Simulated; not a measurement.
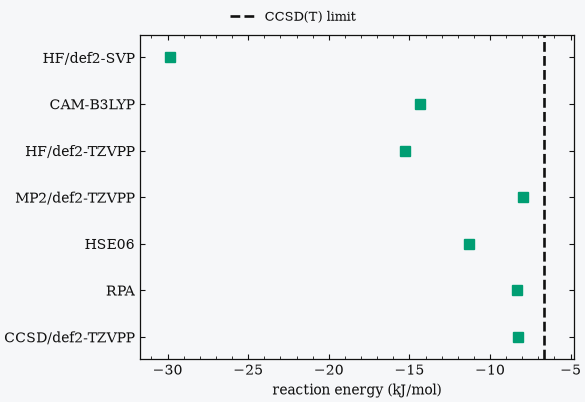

Electronic reaction energy of CH₆FGeN ([NH2][GeH2][CH2]F) + CH₇NSi (NC[SiH3]) → C₂H₈FNSi (FCNC[SiH3]) + GeNH₅ ([NH2][GeH3]) (SMILES in brackets) at several levels (functionals in def2-TZVPP unless a basis is named), isolated molecules at PBE0-D4 triple-zeta geometries, minima by their frequencies, no zero-point or thermal terms. The line is frozen-core CCSD(T) at the basis limit (MP2 extrapolated from triple and quadruple zeta, plus CCSD(T) less MP2 in a smaller set). RPA holds a correlation term that converges slowly with the basis, so part of the distance to the limit is basis error. The distance of HF/def2-SVP, MP2/def2-TZVPP and CCSD/def2-TZVPP to the limit includes basis error.

### What range do the values span, the line included?

From −29.9 kJ/mol (HF/def2-SVP) to −6.6 kJ/mol (CCSD(T) limit).

### Which level comes closest to the line (CCSD(T) limit), and which misses most?

Closest MP2/def2-TZVPP (−8.0 kJ/mol), against −6.6 kJ/mol; farthest HF/def2-SVP (−29.9 kJ/mol).

Known limits of this run: no scalar relativity up to krypton; outer-core shells are correlated without core-valence functions, which makes the correlated values less sure; one conformer of each flexible molecule.
